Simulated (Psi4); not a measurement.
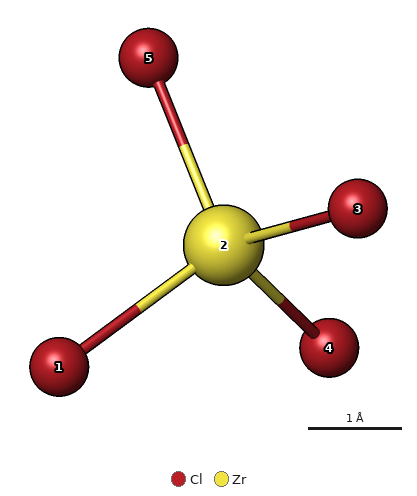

The input geometry (ball-and-stick view, seen at a tilt; atoms are numbered from 1 in the order of the input). Sticks mark near contacts. Bond lengths as drawn: Cl–Zr 2.32 Å.

**ZrCl₄: single-point calculation**

System: ZrCl₄, multiplicity 3, SMILES Cl[Zr](Cl)(Cl)Cl.
Method: MP2/def2-SVP, UHF (Psi4 1.11).

The run did not end well. The geometry is that of the parent species in another charge or spin state. The geometry comes from this level: PBE0-D4/def2-TZVP.

Input (cl4zr.inp)
```
memory 2200 MB

molecule {
  0 3
  Cl    -0.109970    -0.230800     2.301810
  Zr     0.000020     0.000000    -0.000020
  Cl     1.545400    -1.499220    -0.853260
  Cl    -2.081750    -0.430080    -0.919260
  Cl     0.646280     2.160110    -0.529270
  symmetry c1
}

set {
  basis           def2-SVP
  reference       uhf
  puream          true
  e_convergence   1e-09
  d_convergence   1e-08
  scf_type        pk
  num_frozen_docc 20
  mp2_type        conv
  maxiter         100
}

E, wfn = energy('mp2', return_wfn=True)
```

Run on 1 thread of AMD EPYC (Zen 3), 176 GiB of memory available, shared host.

Launch command:
```bash
psi4 cl4zr.inp cl4zr.out -n 1
```

Output
```
Psi4 1.11 release

   => Loading Basis Set <=

    Name: DEF2-SVP
    Role: ORBITAL
    Keyword: BASIS

    !!!  WARNING: ECP capability is in beta. Please check occupations closely.  !!!

         ---------------------------------------------------------
                                   SCF
                              UHF Reference
                        1 Threads,   2098 MiB Core
         ---------------------------------------------------------

  ==> Geometry <==

    Molecular point group: c1
    Full point group: C1

    Geometry (in Angstrom), charge = 0, multiplicity = 3:

       Center              X                  Y                   Z               Mass
    ------------   -----------------  -----------------  -----------------  -----------------
         CL          -0.109971737922    -0.230801521840     2.301814781601    34.968852682000
         ZR           0.000018262078    -0.000001521840    -0.000015218399    89.904697700000
         CL           1.545398262078    -1.499221521840    -0.853255218399    34.968852682000
         CL          -2.081751737922    -0.430081521840    -0.919255218399    34.968852682000
         CL           0.646278262078     2.160108478160    -0.529265218399    34.968852682000

  Running in c1 symmetry.

  Rotational constants: A =      0.03370  B =      0.03370  C =      0.03370 [cm^-1]
  Rotational constants: A =   1010.42385  B =   1010.39838  C =   1010.38081 [MHz]
  Nuclear repulsion =  429.068127939897408

  Charge       = 0
  Multiplicity = 3
  Electrons    = 80
  Nalpha       = 41
  Nbeta        = 39

  ==> Algorithm <==

  SCF Algorithm Type is PK.
  DIIS enabled.
  MOM disabled.
  Fractional occupation disabled.
  Guess Type is SAD.
  Energy threshold   = 1.00e-09
  Density threshold  = 1.00e-08
  Integral threshold = 1.00e-12

  ==> Primary Basis <==

  Basis Set: DEF2-SVP
    Blend: DEF2-SVP
    Number of shells: 43
    Number of basis functions: 103
    Number of Cartesian functions: 112
    Spherical Harmonics?: true
    Max angular momentum: 3

  Core potential: DEF2-SVP
    Number of shells: 4
    Number of ECP primitives: 14
    Number of ECP core electrons: 28
    Max angular momentum: 3

  ==> Integral Setup <==

  Using in-core PK algorithm.
   Calculation information:
      Number of atoms:                   5
      Number of AO shells:              43
      Number of primitives:             91
      Number of atomic orbitals:       112
      Number of basis functions:       103

      Integral cutoff                 1.00e-12
      Number of threads:                 1

  Performing in-core PK
  Using 28692092 doubles for integral storage.
  We computed 326775 shell quartets total.
  Whereas there are 447931 unique shell quartets.

  ==> DiskJK: Disk-Based J/K Matrices <==

    J tasked:                  Yes
    K tasked:                  Yes
    wK tasked:                  No
    Memory [MiB]:             1573
    Schwarz Cutoff:          1E-12

  Minimum eigenvalue in the overlap matrix is 1.3253848097E-02.
  Reciprocal condition number of the overlap matrix is 3.5077175929E-03.
    Using symmetric orthogonalization.

  ==> Pre-Iterations <==

  SCF Guess: Superposition of Atomic Densities via on-the-fly atomic UHF (no occupation information).

 WARNING: Atomic UHF is not converging! Try casting from a smaller basis or call Rob at CCMST.
   -------------------------
    Irrep   Nso     Nmo
   -------------------------
     A        103     103
   -------------------------
    Total     103     103
   -------------------------

  ==> Iterations <==

                        Total Energy        Delta E     RMS |[F,P]|

   @UHF iter SAD: -1883.42418129191674   -1.88342e+03   0.00000e+00
   @UHF iter   1: -1883.93708666743578   -5.12905e-01   2.92908e-03 DIIS/ADIIS
   @UHF iter   2: -1884.01399131974040   -7.69047e-02   1.27322e-03 DIIS/ADIIS
   @UHF iter   3: -1884.02884847150744   -1.48572e-02   5.04376e-04 DIIS/ADIIS
   @UHF iter   4: -1884.03701046034735   -8.16199e-03   3.55178e-04 DIIS/ADIIS
   @UHF iter   5: -1884.04235863992585   -5.34818e-03   3.52642e-04 DIIS/ADIIS
   @UHF iter   6: -1884.04200343150933    3.55208e-04   3.50617e-04 DIIS/ADIIS
   @UHF iter   7: -1884.03012383391570    1.18796e-02   2.26178e-04 DIIS/ADIIS
   @UHF iter   8: -1884.02848658436051    1.63725e-03   1.99854e-04 DIIS/ADIIS
   @UHF iter   9: -1884.02884144332961   -3.54859e-04   1.96761e-04 DIIS/ADIIS
[... 81 lines of further cycles ...]
   @UHF iter  91: -1884.02162860548015    7.55552e-07   6.26813e-06 DIIS
   @UHF iter  92: -1884.02162211320274    6.49228e-06   6.28027e-06 DIIS
   @UHF iter  93: -1884.02161685001056    5.26319e-06   6.27602e-06 DIIS
   @UHF iter  94: -1884.02161937014785   -2.52014e-06   6.24603e-06 DIIS
   @UHF iter  95: -1884.02162127386987   -1.90372e-06   6.23064e-06 DIIS
   @UHF iter  96: -1884.02162157683688   -3.02967e-07   6.23152e-06 DIIS
   @UHF iter  97: -1884.02162129732528    2.79512e-07   6.22135e-06 DIIS
   @UHF iter  98: -1884.02161538764108    5.90968e-06   6.13871e-06 DIIS
   @UHF iter  99: -1884.02161009723227    5.29041e-06   6.01190e-06 DIIS
   @UHF iter 100: -1884.02160169261947    8.40461e-06   5.92975e-06 DIIS

PsiException: Could not converge SCF iterations in 100 iterations.

  Failed to converge.

psi4.driver.p4util.exceptions.SCFConvergenceError: Could not converge SCF iterations in 100 iterations.

Printing out the relevant lines from the Psithon --> Python processed input file:
    core.set_global_option("D_CONVERGENCE", 1e-08)
    core.set_global_option("SCF_TYPE", "pk")
    core.set_global_option("NUM_FROZEN_DOCC", 20)
    core.set_global_option("MP2_TYPE", "conv")
    core.set_global_option("MAXITER", 100)
--> E, wfn = energy('mp2', return_wfn=True)

!-------------------------------------------------------!
!                                                       !
!  Could not converge SCF iterations in 100 iterations. !
!                                                       !
!-------------------------------------------------------!

    Psi4 run time: 0:00:16.62
```

Outcome

```tsv
quantity	value
outcome	not converged
wall time	19 s
peak memory	0.4 GiB
```

What went wrong

The run did not converge: “Could not converge SCF iterations in 100 iterations.” Its last values are not results.
